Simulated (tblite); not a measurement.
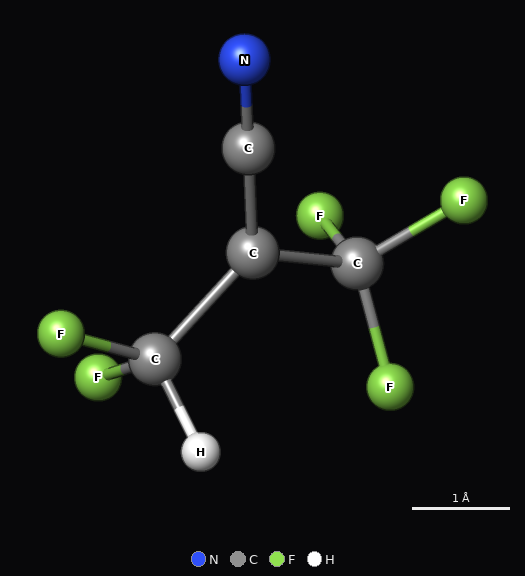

Figure 1. The structure as given in the input (ball-and-stick view, seen at a tilt). Bond lengths as drawn: C–C 1.37 to 1.50 Å, C–F 1.33 to 1.35 Å, C–H 1.11 Å and C–N 1.16 Å.

**Run report: C4HF5N, frequency calculation**

The run: frequency calculation of C4HF5N, multiplicity 2, SMILES N#C[C](C(F)F)C(F)(F)F. Method and program: GFN2-xTB harmonic vibrations, gas phase (tblite 0.8.0).

It belongs to a series of runs on one base structure; here: H removed from sp3 C.

**Log**
```
mode    cm-1     km/mol
  1      21.6      0.20
  2      30.0      1.98
  3     109.0      4.11
  4     117.0      3.04
  5     139.0      7.99
  6     285.7      1.24
  7     323.7      6.21
  8     326.0      7.44
  9     374.5      7.60
 10     445.2      8.84
 11     454.1     19.98
 12     494.6     11.58
 13     523.9      2.44
 14     576.8     11.16
 15     658.8     26.19
 16     738.2      7.88
 17     972.4    102.66
 18    1024.7     86.31
 19    1037.4    353.13
 20    1066.6    287.40
 21    1107.8     57.20
 22    1191.2    194.93
 23    1216.2     18.26
 24    1245.2     50.20
 25    1314.8     22.63
 26    2213.0      8.30
 27    2798.9     13.62
```

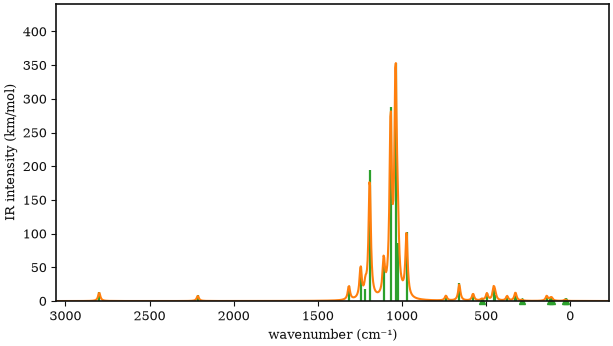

Figure 2. Harmonic infrared spectrum, unscaled: sticks (degenerate modes added up, dark ones marked on the axis) with a Lorentzian envelope of 16 cm⁻¹ full width, scaled to the tallest stick. 27 modes from 22 to 2799 cm⁻¹, none imaginary. The strongest line is at 1037 cm⁻¹ (353 km/mol).

This output came from the following input.

**The input**
```
{"job": {"kind": "ir", "xc": "GFN2-xTB", "basis": "xTB"}, "charge": 0, "multiplicity": 2}
N     -0.554435     2.806016    -0.357151
C     -0.338491     1.675593    -0.234191
C     -0.082457     0.337658    -0.097340
C     -1.174603    -0.682882     0.014621
F     -2.388668    -0.131673    -0.134216
F     -1.049369    -1.641248    -0.930646
C      1.335297    -0.162946    -0.070476
F      1.453999    -1.233563     0.727587
F      1.761326    -0.532960    -1.284080
F      2.186765     0.759680     0.379236
H     -1.143941    -1.191004     1.000612
```

The first line tells a small driver script what to run in tblite; the rest is the geometry in Å.

Launch command:
```bash
OMP_NUM_THREADS=1 python <driver script> task.json out
```

**Key numbers**

```csv
quantity,value
outcome,converged
total energy,−967.2881 eV
zero-point energy,29.7440 kcal/mol
hardware,"1 CPU thread, shared host"
peak memory,0.18 GiB
```

Timing: the GFN2-xTB harmonic vibrations run behind this (11 atoms in its input) took 0.3 s of wall time on one thread of Arm Neoverse V1. The machine was shared, so the time is rough.
